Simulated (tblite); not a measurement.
BSiH$_{3}$ClOF: frequency calculation

BSiH$_{3}$ClOF, SMILES B[Si](O)(F)Cl, computed with GFN2-xTB, R-SCC (tblite 0.8.0).

The geometry was optimised with GFN2-xTB.

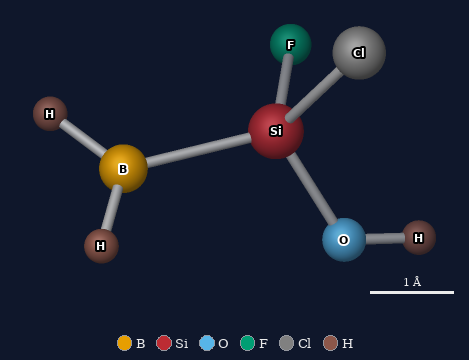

The input geometry (ball-and-stick view, seen at a tilt). Bond lengths as drawn: B–H 1.17 Å, B–Si 1.94 Å, Cl–Si 2.04 Å, F–Si 1.63 Å, H–O 0.96 Å and O–Si 1.62 Å.

Key numbers:

| quantity | value |
| --- | --- |
| outcome | converged |
| total energy | −17.970985 hartree |
| basis functions | 33 |
| largest force | 0.002 eV/Å |
| HOMO | −11.37 eV |
| LUMO | −8.61 eV |
| zero-point energy | 0.037688 hartree |
| dipole moment | 1.97 D |
| wavenumbers, lowest and highest | 73 and 3611 cm⁻¹ |
| hardware | 1 thread of Intel Xeon @ 2.50GHz (Skylake/Cascade Lake), 189 GiB of memory available, shared host |
| wall time | 1.3 s |
| peak memory | 0.068 GiB |

Input file (calc.py):
```python
import json
import numpy as np
from tblite.interface import Calculator
from tblite.interface import symbols_to_numbers
from ase.data import atomic_masses

symbols = list(map(str, np.loadtxt("start.xyz", skiprows=2, usecols=0, dtype=str, ndmin=1)))
numbers = np.array(symbols_to_numbers(symbols))
positions = np.loadtxt("start.xyz", skiprows=2, usecols=(1, 2, 3), ndmin=2) / 0.5291772

calculator = Calculator("GFN2-xTB", numbers, positions, charge=0, uhf=0)
calculator.set("verbosity", 0)
calculator.set("accuracy", 0.01)
res = calculator.singlepoint()
h = 0.005  # bohr
n = positions.size
H, D = np.zeros((n, n)), np.zeros((n, 3))
for a in range(n):
    g, d = [], []
    for sign in (1, -1):
        x = positions.ravel().copy()
        x[a] += sign * h
        calculator.update(x.reshape(-1, 3))
        y = calculator.singlepoint()
        g.append(y.get('gradient').ravel())
        d.append(y.get('dipole'))
    H[a], D[a] = (g[0] - g[1]) / (2 * h), (d[0] - d[1]) / (2 * h)
mass = np.repeat(atomic_masses[numbers], 3)
H = (H + H.T) / 2 / np.sqrt(np.outer(mass, mass))
# project out translations and rotations
com = positions - atomic_masses[numbers] @ positions / atomic_masses[numbers].sum()
T = [np.tile(v, len(numbers)) for v in np.eye(3)] + [np.cross(com, v).ravel() for v in np.eye(3)]
U, sv, _ = np.linalg.svd((np.array(T) * np.sqrt(mass)).T)
Q = U[:, (sv > 1e-3 * sv.max()).sum():]
w, V = np.linalg.eigh(Q.T @ H @ Q)
freq = np.sign(w) * np.sqrt(np.abs(w)) * 5140.487
inten = (((Q @ V).T / np.sqrt(mass)) @ D) ** 2
inten = inten.sum(axis=1) * 974.88
print(f"E = {res.get('energy'):.8f} Eh, max gradient {np.abs(res.get('gradient')).max():.2e} Eh/bohr")
print("mode   frequency/cm^-1   IR/(km/mol)")
for i, (v, s) in enumerate(zip(freq, inten), 1):
    print(f"{i:4d} {v:14.2f} {s:14.3f}")
zpe = freq[freq > 0].sum() / 2 / 219474.63
print(f"imaginary modes: {(freq < -10).sum()}, zero-point energy {zpe:.6f} Eh = {zpe * 2625.4996:.4f} kJ/mol")
out = {k: np.asarray(res.get(k)).tolist() for k in ("energy", "gradient", "charges", "dipole", "orbital-energies", "orbital-occupations")}
out.update(symbols=symbols, positions=(positions * 0.529177210903).tolist(), frequencies=freq.tolist(), intensities=inten.tolist(), zpe=zpe)
json.dump(out, open("results.json", "w"))
```

File start.xyz:
```
8

B     -1.045046     1.107186    -0.097358
Si     0.408205    -0.179457    -0.133564
O      0.059824    -1.471840     0.779477
F      0.718545    -0.805400    -1.605269
Cl     2.231497     0.569124     0.394594
H     -1.562821     1.408025     0.903479
H     -1.425317     1.621404    -1.073650
H      0.615112    -2.249031     0.832281
```

Command:
```bash
python calc.py
```

Log:
```
E = -17.97098489 Eh, max gradient 2.50e-05 Eh/bohr
mode   frequency/cm^-1   IR/(km/mol)
   1          73.40          0.192
   2         115.18          1.672
   3         153.69          2.286
   4         195.47          4.660
   5         214.55         11.303
   6         261.49         80.203
   7         310.44        119.596
   8         450.37         83.544
   9         669.13         23.921
  10         690.68         68.703
  11         732.99        108.206
  12         754.55         91.215
  13         813.09        296.271
  14         915.07        144.618
  15        1189.88         10.590
  16        2675.79         26.789
  17        2716.38         62.930
  18        3611.03         31.737
imaginary modes: 0, zero-point energy 0.037688 Eh = 98.9502 kJ/mol
```

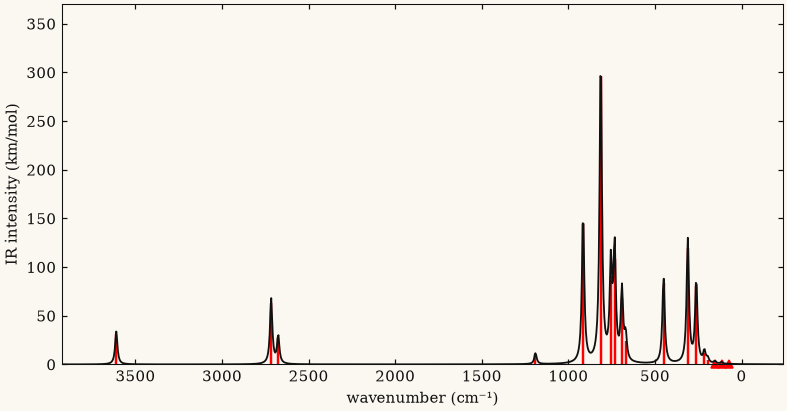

Harmonic infrared spectrum, unscaled: sticks (degenerate modes added up, dark ones marked on the axis) with a Lorentzian envelope of 16 cm⁻¹ full width, scaled to the tallest stick. 18 modes from 73 to 3611 cm⁻¹, none imaginary. The strongest line is at 813 cm⁻¹ (296 km/mol).

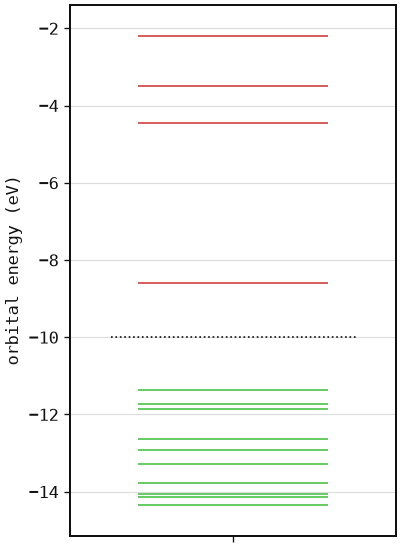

Orbital energies near the frontier; the dotted line parts filled from empty levels, and levels within 0.02 eV of each other stand side by side. Highest filled −11.37 eV, lowest empty −8.61 eV, 2.76 eV apart.

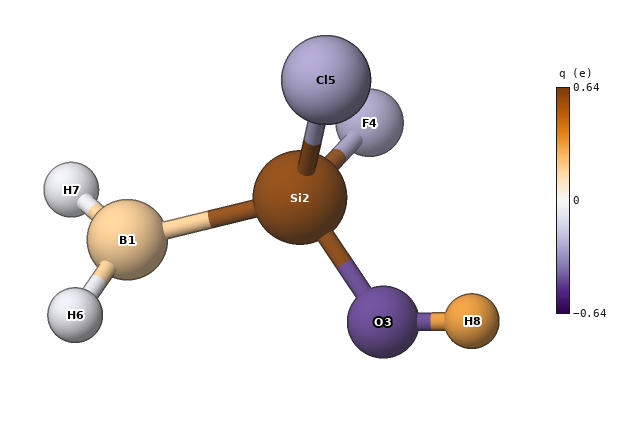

Mulliken charges, as the colour of each atom (ball-and-stick view, seen at a tilt; atoms are numbered from 1 in the order of the input). By element: B +0.19, Si +0.61, O −0.46, F −0.28, Cl −0.26 and H −0.06 to +0.33 e.
